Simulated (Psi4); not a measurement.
## ZnNH₃: excited-state calculation

The run: excited-state calculation of ZnNH₃, SMILES [NH2][ZnH]. Method and program: TDDFT (PBE0)/cc-pVDZ, RKS (Psi4 1.11).

The geometry comes from this level: PBE0-D4/def2-TZVP.

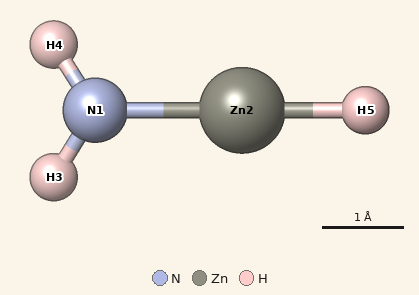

The input geometry (ball-and-stick view, seen at a tilt; atoms are numbered from 1 in the order of the input). Sticks mark near contacts. Bond lengths as drawn: H–N 1.01 Å, H–Zn 1.52 Å and N–Zn 1.82 Å.

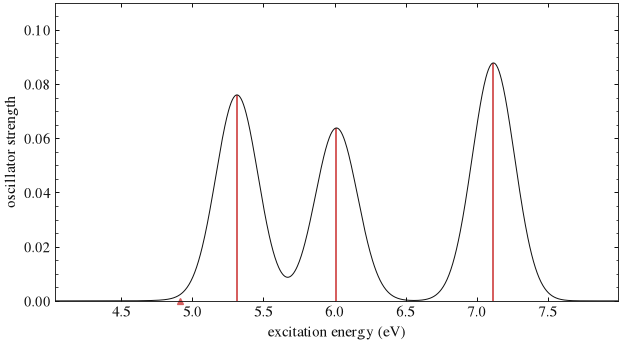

Computed excitations as sticks (degenerate states added up, dark ones marked on the axis), with a Gaussian envelope of 0.35 eV full width at half maximum, scaled to the tallest. Of the 4 states the lowest lies at 4.91 eV (f = 0.000); the strongest line is at 7.12 eV, or 174 nm (f = 0.088).

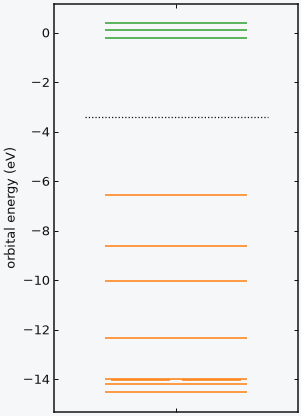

Orbital energies near the frontier; the dotted line parts filled from empty levels, and levels within 0.02 eV of each other stand side by side. Highest filled −6.56 eV, lowest empty −0.24 eV, 6.32 eV apart.

The input and output of the run follow.

## Input file (job.in)
```python
memory 1.6 GB

molecule {
  0 1
  N     -0.27212056    -1.57565364    -0.12396603
  Zn     0.65176654     1.73023324    -0.18405932
  H     -1.97684250    -2.09967470    -0.79859826
  H      0.13832795    -2.65071884     1.39650761
  H      1.55335487     4.45691906    -0.36830762
  units bohr
  symmetry c1
}

set basis cc-pVDZ
set puream true
set scf_type pk
set dft_radial_points 99
set dft_spherical_points 590
set save_jk true

from psi4.driver.procrouting.response.scf_response import tdscf_excitations
E, wfn = energy('pbe0', return_wfn=True)
states = tdscf_excitations(wfn, states=4, tda=False)
```

Run as:
```bash
psi4 -n 1 job.in job.out
```

## The program's output
```
Psi4 1.11 release

   => Loading Basis Set <=

    Name: CC-PVDZ
    Role: ORBITAL
    Keyword: BASIS

         ---------------------------------------------------------
                                   SCF
                              RKS Reference
                        1 Threads,   1525 MiB Core
         ---------------------------------------------------------

  ==> Geometry <==

    Molecular point group: c1
    Full point group: C1

    Geometry (in Bohr), charge = 0, multiplicity = 1:

       Center              X                  Y                   Z               Mass
    ------------   -----------------  -----------------  -----------------  -----------------
         N           -0.736188740679    -2.665787759610     0.039966379761    14.003074004430
         ZN           0.187698359321     0.640099120390    -0.020126910239    63.929142010000
         H           -2.440910680679    -3.189808819610    -0.634665850239     1.007825032230
         H           -0.325740230679    -3.740852959610     1.560440019761     1.007825032230
         H            1.089286689321     3.366784940390    -0.204375210239     1.007825032230

  Running in c1 symmetry.

  Rotational constants: A =     11.17556  B =      0.34059  C =      0.33253 [cm^-1]
  Rotational constants: A = 335034.87503  B =  10210.64496  C =   9968.99617 [MHz]
  Nuclear repulsion =   93.442171565414753

  Charge       = 0
  Multiplicity = 1
  Electrons    = 40
  Nalpha       = 20
  Nbeta        = 20

  ==> Algorithm <==

  SCF Algorithm Type is PK.
  DIIS enabled.
  MOM disabled.
  Fractional occupation disabled.
  Guess Type is SAD.
  Energy threshold   = 1.00e-06
  Density threshold  = 1.00e-06
  Integral threshold = 1.00e-12

  ==> Primary Basis <==

  Basis Set: CC-PVDZ
    Blend: CC-PVDZ
    Number of shells: 30
    Number of basis functions: 72
    Number of Cartesian functions: 79
    Spherical Harmonics?: true
    Max angular momentum: 3

  ==> DFT Potential <==

   => LibXC <=

    Version 7.1.2

   => Composite Functional: PBE0 <=

    PBE0 Hyb-GGA Exchange-Correlation Functional

    Deriv               =              1
    GGA                 =           TRUE
    Meta                =          FALSE

    Exchange Hybrid     =           TRUE
    MP2 Hybrid          =          FALSE

   => Exchange Functionals <=

    0.7500   Perdew, Burke & Ernzerhof

   => Exact (HF) Exchange <=

    0.2500               HF

   => Correlation Functionals <=

    1.0000   Perdew, Burke & Ernzerhof

   => LibXC Density Thresholds  <==

    XC_HYB_GGA_XC_PBEH:  1.00E-15

   => Molecular Quadrature <=

    Radial Scheme          =       TREUTLER
    Pruning Scheme         =           NONE
    Nuclear Scheme         =       TREUTLER

    Blocking Scheme        =         OCTREE
    BS radius alpha        =              1
    Pruning alpha          =              1
    Radial Points          =             99
    Spherical Points       =            590
    Total Points           =         280563
    Total Blocks           =           2055
    Max Points             =            256
    Max Functions          =             72
    Weights Tolerance      =       1.00E-15

  ==> Integral Setup <==

  Using in-core PK algorithm.
   Calculation information:
      Number of atoms:                   5
      Number of AO shells:              30
      Number of primitives:            211
      Number of atomic orbitals:        79
      Number of basis functions:        72

      Integral cutoff                 1.00e-12
      Number of threads:                 1

  Performing in-core PK
  Using 6909012 doubles for integral storage.
  We computed 108168 shell quartets total.
  Whereas there are 108345 unique shell quartets.

  ==> DiskJK: Disk-Based J/K Matrices <==

    J tasked:                  Yes
    K tasked:                  Yes
    wK tasked:                  No
    Memory [MiB]:              604
    Schwarz Cutoff:          1E-12

  Cached 100.0% of DFT collocation blocks in 0.527 [GiB].

  Minimum eigenvalue in the overlap matrix is 3.1014418318E-03.
  Reciprocal condition number of the overlap matrix is 6.3190828894E-04.
    Using symmetric orthogonalization.

  ==> Pre-Iterations <==

  SCF Guess: Superposition of Atomic Densities via on-the-fly atomic UHF (no occupation information).

   -------------------------
    Irrep   Nso     Nmo
   -------------------------
     A         72      72
   -------------------------
    Total      72      72
   -------------------------

  ==> Iterations <==

                        Total Energy        Delta E     RMS |[F,P]|

   @RKS iter SAD: -1832.52149725693425   -1.83252e+03   0.00000e+00
   @RKS iter   1: -1833.05752170220376   -5.36024e-01   5.39400e-02 DIIS/ADIIS
   @RKS iter   2: -1788.33097783865151    4.47265e+01   1.20997e-01 ADIIS
   @RKS iter   3: -1833.31510827925695   -4.49841e+01   5.47154e-02 DIIS/ADIIS
   @RKS iter   4: -1835.63494736212306   -2.31984e+00   4.30730e-03 DIIS/ADIIS
   @RKS iter   5: -1835.62503400533387    9.91336e-03   4.05392e-03 DIIS/ADIIS
   @RKS iter   6: -1835.66619141543492   -4.11574e-02   3.70371e-04 DIIS/ADIIS
   @RKS iter   7: -1835.66639187740452   -2.00462e-04   5.01195e-05 DIIS
   @RKS iter   8: -1835.66639591275339   -4.03535e-06   6.67138e-06 DIIS
   @RKS iter   9: -1835.66639596724553   -5.44921e-08   1.29016e-06 DIIS
   @RKS iter  10: -1835.66639597065000   -3.40447e-09   2.26075e-07 DIIS
  Energy and wave function converged.

  ==> Post-Iterations <==

   Electrons on quadrature grid:
      Ntotal   =   39.9999999853 ; deviation = -1.469e-08

    Orbital Energies [Eh]
    ---------------------

    Doubly Occupied:

       1A   -347.592123     2A    -42.338637     3A    -37.279405
       4A    -37.278518     5A    -37.276156     6A    -14.351717
       7A     -4.885402     8A     -3.262295     9A     -3.259987
      10A     -3.255470    11A     -0.827633    12A     -0.534432
      13A     -0.522459    14A     -0.516631    15A     -0.516586
      16A     -0.514124    17A     -0.452856    18A     -0.369459
      19A     -0.317389    20A     -0.240943

    Virtual:

      21A     -0.008708    22A      0.003366    23A      0.013782
      24A      0.080384    25A      0.122164    26A      0.141079
      27A      0.180756    28A      0.194837    29A      0.213589
      30A      0.364826    31A      0.478873    32A      0.554676
      33A      0.559735    34A      0.573667    35A      0.629273
      36A      0.658052    37A      0.748774    38A      0.840997
      39A      0.880562    40A      0.964722    41A      1.085075
      42A      1.117961    43A      1.169081    44A      1.192035
      45A      1.235660    46A      1.319206    47A      1.362694
      48A      1.519283    49A      1.544773    50A      1.633204
      51A      1.698380    52A      1.900106    53A      2.018559
      54A      2.029085    55A      2.161894    56A      2.296413
      57A      2.404898    58A      2.496637    59A      2.822546
      60A      2.988605    61A      3.599298    62A      3.599856
      63A      3.705002    64A      3.722989    65A      4.052925
      66A      5.433204    67A      5.433205    68A      5.440669
      69A      5.440670    70A      5.481338    71A      5.483308
      72A      5.670440

    Final Occupation by Irrep:
              A
    DOCC [    20 ]
    NA   [    20 ]
    NB   [    20 ]

  @RKS Final Energy: -1835.66639597065000

   => Energetics <=

    Nuclear Repulsion Energy =             93.4421715654147533
    One-Electron Energy =               -2745.2556838043310563
    Two-Electron Energy =                 875.7255722685899855
    DFT Exchange-Correlation Energy =     -59.5784560003237758
    Empirical Dispersion Energy =           0.0000000000000000
    VV10 Nonlocal Energy =                  0.0000000000000000
    Total Energy =                      -1835.6663959706500009

Computation Completed

Properties will be evaluated at   0.000000,   0.000000,   0.000000 [a0]

Properties computed using the SCF density matrix

 Multipole Moments:

 ------------------------------------------------------------------------------------
     Multipole            Electronic (a.u.)      Nuclear  (a.u.)        Total (a.u.)
 ------------------------------------------------------------------------------------

 L = 1.  Multiply by 2.5417464519 to convert [e a0] to [Debye]
 Dipole X            :          0.8960460           -1.1997346           -0.3036886
 Dipole Y            :          2.7949078           -3.0214175           -0.2265097
 Dipole Z            :         -0.1615061            0.3973563            0.2358502
 Magnitude           :                                                    0.4462721

 ------------------------------------------------------------------------------------

	total time  =         63 seconds =       1.05 minutes

******************************************************************************************
**********                               WARNING                                **********
**********       The names of excited state variables changed between 1.5       **********
**********     and 1.6. For a quick solution, remove the symmetry specifier     **********
**********   from the variable name. For full details, see 'Notes on Psivars'   **********
**********                        in the documentation.                         **********
******************************************************************************************

         ---------------------------------------------------------
                         TDSCF excitation energies
         ---------------------------------------------------------

  ==> Options <==

     Residual threshold  : 1.0000e-04
     Initial guess       : denominators
     Reference           : RHF
     Solver type         : RPA (Hamiltonian)

  ==> Requested Excitations <==

      4 singlet states with A symmetry

  ==> Seeking the lowest 4 singlet states with A symmetry

                        Generalized Hamiltonian Solver

  ==> Options <==

    Max number of iterations        = 60
    Eigenvector tolerance           = 1.0000e-04
    Max number of expansion vectors = 800

  => Iterations <=
                              Max[D[value]]     Max[|R|]   # vectors
  HamiltonianSolver iter   1:   2.64422e-01  2.42252e-01     16
  HamiltonianSolver iter   2:   1.57869e-02  8.68735e-02     24
  HamiltonianSolver iter   3:   7.92978e-04  2.37616e-02     32
  HamiltonianSolver iter   4:   5.97975e-05  4.32768e-03     40
  HamiltonianSolver iter   5:   1.84287e-06  8.86161e-04     48
  HamiltonianSolver iter   6:   7.08131e-08  2.42672e-04     54
  HamiltonianSolver iter   7:   3.37972e-09  6.53917e-05     58      Converged

******************************************************************************************
**********                               WARNING                                **********
**********  Length-gauge rotatory strengths are **NOT** gauge-origin invariant  **********
******************************************************************************************

                                    Excitation Energy         Total Energy        Oscillator Strength             Rotatory Strength
     #   Sym: GS->ES (Trans)        au              eV              au          au (length)    au (velocity)    au (length)    au (velocity)
    ---- -------------------- --------------- --------------- --------------- --------------- --------------- --------------- ---------------
     1        A->A (1 A)       0.18049         4.91150        -1835.48590      0.0003          0.0003          0.0000          0.0000
     2        A->A (1 A)       0.19529         5.31406        -1835.47111      0.0759          0.1567         -0.0000         -0.0000
     3        A->A (1 A)       0.22101         6.01399        -1835.44539      0.0638          0.0196         -0.0000         -0.0000
     4        A->A (1 A)       0.26157         7.11776        -1835.40482      0.0877          0.0817          0.0000          0.0000

Contributing excitations and de-excitations
Only contributions with abs(coeff) > 1.00e-01 will be printed:

Excited State    1 (1 A):   0.18049 au   252.44 nm f = 0.0003
  Sums of squares: Xssq =  1.000068e+00; Yssq =  6.785628e-05; Xssq - Yssq =  1.000000e+00
     20a  ->  21a     0.998082 (99.617%)

Excited State    2 (1 A):   0.19529 au   233.31 nm f = 0.0759
  Sums of squares: Xssq =  1.001349e+00; Yssq =  1.348963e-03; Xssq - Yssq =  1.000000e+00
     20a  ->  22a    -0.762424 (58.129%)
     20a  ->  23a    -0.638799 (40.806%)

Excited State    3 (1 A):   0.22101 au   206.16 nm f = 0.0638
  Sums of squares: Xssq =  1.006218e+00; Yssq =  6.218064e-03; Xssq - Yssq =  1.000000e+00
     19a  ->  23a    -0.119943 ( 1.439%)
     20a  ->  22a     0.619509 (38.379%)
     20a  ->  23a    -0.757955 (57.450%)

Excited State    4 (1 A):   0.26157 au   174.19 nm f = 0.0877
  Sums of squares: Xssq =  1.001127e+00; Yssq =  1.127296e-03; Xssq - Yssq =  1.000000e+00
     18a  ->  21a     0.149824 ( 2.245%)
     19a  ->  21a     0.986963 (97.410%)

******************************************************************************************
**********                               WARNING                                **********
**********       The names of excited state variables changed between 1.5       **********
**********     and 1.6. For a quick solution, remove the symmetry specifier     **********
**********   from the variable name. For full details, see 'Notes on Psivars'   **********
**********                        in the documentation.                         **********
******************************************************************************************

    Psi4 run time: 0:01:23.79
```

## Summary

- outcome: converged
- total energy: −1835.666396 hartree
- basis functions: 72
- HOMO: −6.56 eV
- LUMO: −0.24 eV
- dipole moment: 1.13 D
- lowest excitation: 4.91 eV
- hardware: 1 thread of Intel Xeon (Emerald Rapids), 16 GiB of memory available, shared host
- wall time: 85 s
- peak memory: 1.8 GiB
